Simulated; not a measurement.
# Nudged elastic band of C₂H₈AlF (part 2 of 2)

Continued. System: C₂H₈AlF. Method: RKS PBE0/6-31G*. It belongs to a series of runs on one base structure; here: band between the two ends.

Geometry of the input (Å):
```
Al 0.0058  -0.2434  -0.1312
F  0.0041  -0.5320  1.5128
C  1.7545  -0.1215  -0.9942
H  2.1726  -1.1222  -1.1672
H  1.7055  0.3800  -1.9677
H  2.4774  0.4174  -0.3703
C  -1.7455  -0.1083  -0.9874
H  -2.3669  -0.9839  -0.7616
H  -2.2953  0.7667  -0.6173
H  -1.6766  -0.0183  -2.0774
H  0.0592  2.6209  1.1402
H  0.0510  2.0275  1.5909
```

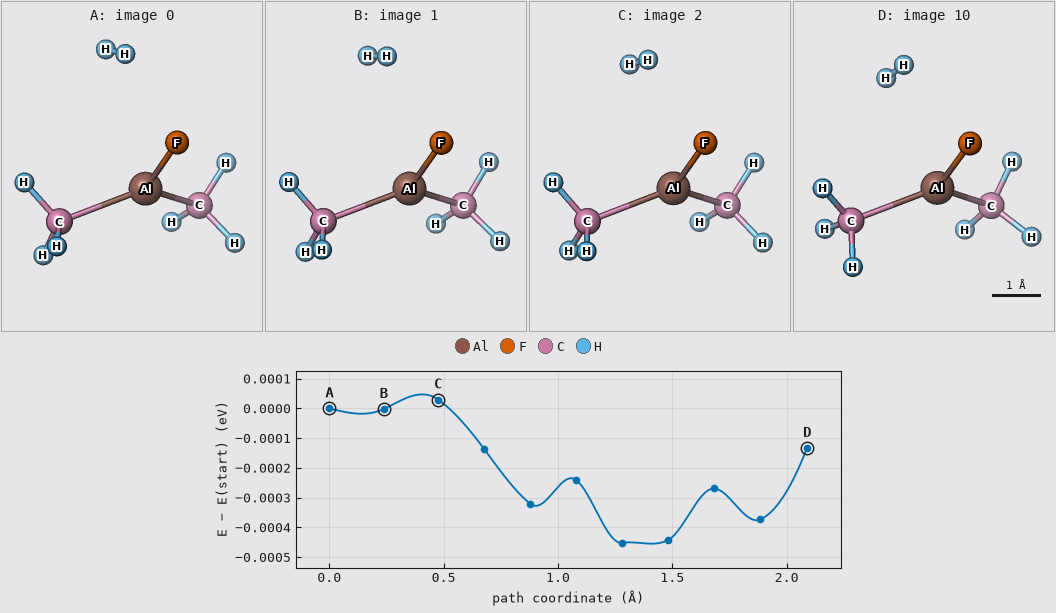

Images of the last band (counted from 0; ball-and-stick, seen at a tilt) above the energy along the path; the line is a cubic interpolation that uses the forces. The highest image is number 2, 0.000 eV above the start and 0.000 eV above the end (the climbing image); start and end have the same energy. The path is 2.09 Å long. The band converged in 24 iterations.

```
Total energy: -11510.94949219 eV, -423.0195914362 hartree
Atom 0 at     0.002315    -0.245578    -0.089298 Å, force    -0.000062    -0.000667     0.004223 eV/Å
Atom 1 at    -0.002684    -0.594205     1.542982 Å, force     0.000041     0.001205    -0.004334 eV/Å
Atom 2 at     1.751282    -0.112842    -0.949439 Å, force    -0.000153    -0.001572    -0.000737 eV/Å
Atom 3 at     2.164365    -1.111657    -1.143624 Å, force     0.000217     0.000740     0.000397 eV/Å
Atom 4 at     1.706069     0.410090    -1.911641 Å, force     0.000216    -0.000090     0.000280 eV/Å
Atom 5 at     2.476078     0.408012    -0.312885 Å, force    -0.000083     0.000391     0.000175 eV/Å
Atom 6 at    -1.746261    -0.084576    -0.945850 Å, force     0.000114    -0.000215    -0.000333 eV/Å
Atom 7 at    -2.318430    -1.016046    -0.849122 Å, force     0.000193     0.000332    -0.000619 eV/Å
Atom 8 at    -2.348046     0.700160    -0.470564 Å, force    -0.000084    -0.000271     0.000676 eV/Å
Atom 9 at    -1.673762     0.150796    -2.013562 Å, force    -0.000336     0.000327     0.000560 eV/Å
Atom 10 at     0.073824     2.524957     0.867564 Å, force    -0.000061     0.000265    -0.000847 eV/Å
Atom 11 at     0.061050     2.053790     1.445141 Å, force    -0.000003    -0.000445     0.000560 eV/Å
Dipole moment:     0.001085     0.111835    -0.345195 e Å
this run last wrote the band of iteration 24 to [file]; this run last wrote the band within `neb.f_tol` of iteration 22 to [file]
```

The last band as extended XYZ (Å, eV, eV/Å)
```
12
Properties=species:S:1:pos:R:3:forces:R:3 image=0 energy=-11510.94949
Al    0.0058   -0.2434   -0.1312    0.0008   0.0003  -0.0043
F     0.0041   -0.5320    1.5128    0.0001  -0.0007   0.0011
C     1.7545   -0.1215   -0.9942   -0.0005   0.0030  -0.0061
H     2.1726   -1.1222   -1.1672   -0.0033   0.0028   0.0040
H     1.7055    0.3800   -1.9677    0.0001  -0.0032   0.0022
H     2.4774    0.4174   -0.3703   -0.0062  -0.0034   0.0004
C    -1.7455   -0.1083   -0.9874   -0.0005   0.0014  -0.0037
H    -2.3669   -0.9839   -0.7616    0.0048   0.0025   0.0003
H    -2.2953    0.7667   -0.6173    0.0045  -0.0039   0.0016
H    -1.6766   -0.0183   -2.0774    0.0004  -0.0008   0.0032
H     0.0592    2.6209    1.1402   -0.0001   0.0008   0.0025
H     0.0510    2.0275    1.5909   -0.0001   0.0011  -0.0011
12
Properties=species:S:1:pos:R:3:forces:R:3 image=1 energy=-11510.94949
Al    0.0042   -0.2452   -0.1166   -0.0002   0.0018   0.0029
F     0.0024   -0.5652    1.5216    0.0000   0.0002  -0.0023
C     1.7534   -0.1213   -0.9774   -0.0006  -0.0017  -0.0009
H     2.1852   -1.1206   -1.1220    0.0010   0.0001   0.0002
H     1.7040    0.3560   -1.9627   -0.0003  -0.0005  -0.0001
H     2.4654    0.4414   -0.3622    0.0003   0.0006   0.0001
C    -1.7467   -0.0910   -0.9692    0.0006  -0.0003  -0.0013
H    -2.3352   -1.0064   -0.8283   -0.0007  -0.0006  -0.0004
H    -2.3301    0.7247   -0.5240    0.0000   0.0000   0.0008
H    -1.6776    0.0981   -2.0463    0.0000   0.0000   0.0003
H     0.0650    2.5793    1.0249    0.0000   0.0006   0.0006
H     0.0558    2.0331    1.5320    0.0000  -0.0003   0.0001
12
Properties=species:S:1:pos:R:3:forces:R:3 image=2 energy=-11510.94946
Al    0.0023   -0.2456   -0.0893   -0.0001  -0.0007   0.0042
F    -0.0027   -0.5942    1.5430    0.0000   0.0012  -0.0043
C     1.7513   -0.1128   -0.9494   -0.0002  -0.0016  -0.0007
H     2.1644   -1.1117   -1.1436    0.0002   0.0007   0.0004
H     1.7061    0.4101   -1.9116    0.0002  -0.0001   0.0003
H     2.4761    0.4080   -0.3129   -0.0001   0.0004   0.0002
C    -1.7463   -0.0846   -0.9458    0.0001  -0.0002  -0.0003
H    -2.3184   -1.0160   -0.8491    0.0002   0.0003  -0.0006
H    -2.3480    0.7002   -0.4706   -0.0001  -0.0003   0.0007
H    -1.6738    0.1508   -2.0136   -0.0003   0.0003   0.0006
H     0.0738    2.5250    0.8676   -0.0001   0.0003  -0.0008
H     0.0611    2.0538    1.4451    0.0000  -0.0004   0.0006
12
Properties=species:S:1:pos:R:3:forces:R:3 image=3 energy=-11510.94963
Al    0.0014   -0.2432   -0.0678    0.0003  -0.0049   0.0032
F    -0.0057   -0.5986    1.5628    0.0002   0.0026  -0.0024
C     1.7512   -0.1169   -0.9275   -0.0008   0.0016   0.0009
H     2.1520   -1.1166   -1.1412   -0.0004  -0.0003   0.0002
H     1.7116    0.4244   -1.8798    0.0000   0.0002  -0.0002
H     2.4827    0.3833   -0.2821    0.0004  -0.0001  -0.0011
C    -1.7463   -0.0802   -0.9260    0.0013   0.0023   0.0012
H    -2.2903   -1.0328   -0.8902    0.0003   0.0001  -0.0007
H    -2.3743    0.6558   -0.4090   -0.0010  -0.0011  -0.0014
H    -1.6748    0.2192   -1.9777   -0.0004   0.0006   0.0006
H     0.0760    2.4989    0.7425    0.0000  -0.0012  -0.0002
H     0.0624    2.0896    1.3657    0.0000   0.0002   0.0000
12
Properties=species:S:1:pos:R:3:forces:R:3 image=4 energy=-11510.94981
Al    0.0015   -0.2383   -0.0432   -0.0016   0.0025  -0.0010
F    -0.0064   -0.5865    1.5889    0.0000   0.0001  -0.0033
C     1.7485   -0.1247   -0.9104   -0.0011  -0.0024  -0.0016
H     2.1354   -1.1267   -1.1388    0.0004   0.0009   0.0007
H     1.7075    0.4270   -1.8568    0.0020  -0.0003   0.0017
H     2.4915    0.3599   -0.2663   -0.0004   0.0003   0.0012
C    -1.7427   -0.0753   -0.9089    0.0035  -0.0020   0.0018
H    -2.2492   -1.0481   -0.9543   -0.0001   0.0001  -0.0007
H    -2.4064    0.5955   -0.3500   -0.0007   0.0004   0.0014
H    -1.6680    0.3024   -1.9350   -0.0023   0.0002   0.0004
H     0.0741    2.4758    0.6441    0.0000   0.0005   0.0004
H     0.0601    2.1219    1.3005    0.0003  -0.0004  -0.0012
12
Properties=species:S:1:pos:R:3:forces:R:3 image=5 energy=-11510.94973
Al   -0.0019   -0.2452   -0.0220   -0.0010   0.0048  -0.0097
F    -0.0130   -0.6054    1.6070   -0.0005   0.0001   0.0039
C     1.7465   -0.1220   -0.8853   -0.0008   0.0026   0.0006
H     2.1238   -1.1177   -1.1533   -0.0013  -0.0022   0.0005
H     1.7109    0.4666   -1.8097    0.0020  -0.0017   0.0012
H     2.4938    0.3306   -0.2231    0.0000  -0.0014  -0.0014
C    -1.7442   -0.0767   -0.8908    0.0019   0.0010  -0.0011
H    -2.2328   -1.0551   -0.9851    0.0018  -0.0030   0.0011
H    -2.4235    0.5559   -0.3069   -0.0013   0.0001   0.0023
H    -1.6705    0.3482   -1.8985    0.0001   0.0001   0.0004
H     0.0921    2.4425    0.5235   -0.0012  -0.0025   0.0085
H     0.0646    2.1611    1.2139    0.0003   0.0021  -0.0064
12
Properties=species:S:1:pos:R:3:forces:R:3 image=6 energy=-11510.94994
Al    0.0022   -0.2319   -0.0351    0.0007  -0.0042   0.0121
F    -0.0037   -0.5611    1.6012    0.0010   0.0006  -0.0122
C     1.7500   -0.1403   -0.9040   -0.0036  -0.0051   0.0037
H     2.1332   -1.1472   -1.1166   -0.0019   0.0021   0.0027
H     1.7141    0.3978   -1.8581    0.0007   0.0038  -0.0037
H     2.4931    0.3503   -0.2645    0.0023   0.0007  -0.0015
C    -1.7431   -0.0706   -0.8986   -0.0032   0.0049   0.0037
H    -2.1950   -1.0586   -1.0564    0.0040  -0.0043   0.0002
H    -2.4458    0.4987   -0.2785   -0.0005   0.0017  -0.0025
H    -1.6831    0.4174   -1.8781    0.0004   0.0008  -0.0011
H     0.0656    2.4835    0.5970    0.0001   0.0003  -0.0019
H     0.0584    2.1449    1.2615   -0.0001  -0.0012   0.0007
12
Properties=species:S:1:pos:R:3:forces:R:3 image=7 energy=-11510.94993
Al    0.0031   -0.2372   -0.0465   -0.0015  -0.0020   0.0124
F     0.0044   -0.5975    1.5832    0.0006   0.0007  -0.0067
C     1.7484   -0.1416   -0.9188    0.0078   0.0055   0.0029
H     2.1759   -1.1447   -1.0468   -0.0010   0.0001  -0.0027
H     1.6980    0.3194   -1.9120   -0.0005  -0.0028   0.0006
H     2.4664    0.4289   -0.3172   -0.0020  -0.0020  -0.0023
C    -1.7442   -0.0495   -0.8994   -0.0078  -0.0027  -0.0086
H    -2.1811   -1.0343   -1.1121    0.0015   0.0004   0.0016
H    -2.4563    0.4762   -0.2526    0.0011   0.0012   0.0025
H    -1.6890    0.4898   -1.8522    0.0017   0.0011   0.0008
H     0.0623    2.4646    0.6442   -0.0003  -0.0027   0.0048
H     0.0578    2.1090    1.3000    0.0003   0.0031  -0.0053
12
Properties=species:S:1:pos:R:3:forces:R:3 image=8 energy=-11510.94976
Al    0.0033   -0.2456   -0.0472    0.0021  -0.0074   0.0056
F     0.0093   -0.6313    1.5764   -0.0013   0.0025  -0.0044
C     1.7461   -0.1470   -0.9242    0.0157   0.0113  -0.0113
H     2.2108   -1.1394   -0.9877   -0.0025  -0.0059   0.0036
H     1.6828    0.2489   -1.9443   -0.0042  -0.0004   0.0040
H     2.4422    0.4864   -0.3608   -0.0030  -0.0030   0.0022
C    -1.7428   -0.0306   -0.8961    0.0114  -0.0094   0.0032
H    -2.1552   -1.0039   -1.1929   -0.0027  -0.0077   0.0032
H    -2.4704    0.4269   -0.2164   -0.0114   0.0066   0.0022
H    -1.6894    0.5829   -1.8026   -0.0037   0.0131  -0.0084
H     0.0504    2.4425    0.6530    0.0004  -0.0133   0.0259
H     0.0588    2.0931    1.3127   -0.0007   0.0136  -0.0259
12
Properties=species:S:1:pos:R:3:forces:R:3 image=9 energy=-11510.94986
Al    0.0052   -0.2444   -0.0381   -0.0008   0.0022   0.0050
F     0.0108   -0.6343    1.5843    0.0000  -0.0010  -0.0016
C     1.7482   -0.1408   -0.9152    0.0003  -0.0003   0.0014
H     2.1672   -1.1438   -1.0696   -0.0002   0.0004  -0.0009
H     1.6966    0.3437   -1.8970    0.0000   0.0005  -0.0008
H     2.4731    0.4097   -0.3036   -0.0005  -0.0005  -0.0013
C    -1.7423   -0.0341   -0.8866    0.0056  -0.0052   0.0044
H    -2.1302   -1.0039   -1.2256   -0.0019   0.0007  -0.0006
H    -2.4832    0.3779   -0.1920   -0.0018   0.0012  -0.0026
H    -1.7004    0.6182   -1.7667   -0.0011   0.0018  -0.0026
H     0.0487    2.4250    0.6019   -0.0001   0.0024  -0.0003
H     0.0521    2.1097    1.2778    0.0005  -0.0021  -0.0001
12
Properties=species:S:1:pos:R:3:forces:R:3 image=10 energy=-11510.94962
Al    0.0071   -0.2518   -0.0435    0.0013   0.0013  -0.0106
F     0.0178   -0.6590    1.5743   -0.0011   0.0016   0.0054
C     1.7467   -0.1492   -0.9280    0.0025  -0.0020   0.0023
H     2.2099   -1.1423   -0.9938   -0.0013   0.0014  -0.0012
H     1.6770    0.2471   -1.9473    0.0006   0.0006   0.0003
H     2.4462    0.4832   -0.3678   -0.0043  -0.0003   0.0018
C    -1.7390   -0.0205   -0.8894   -0.0022   0.0002   0.0017
H    -2.1162   -0.9777   -1.2735    0.0006   0.0010   0.0007
H    -2.4896    0.3570   -0.1856    0.0046  -0.0008   0.0005
H    -1.6947    0.6685   -1.7414   -0.0014  -0.0011  -0.0004
H     0.0333    2.4291    0.6487    0.0001   0.0023  -0.0023
H     0.0475    2.0984    1.3170    0.0005  -0.0041   0.0017
```

Key numbers

- outcome: converged
- highest image above the start: 0.000 eV
- highest image above the end: 0.000 eV
- wall time: 12 min
- peak memory: 0.17 GiB

Notes

Whether the highest image is a saddle point, and of what order, was not checked.

Hardware used: one thread of Arm Neoverse V1. The host was shared, and the program was a development build.
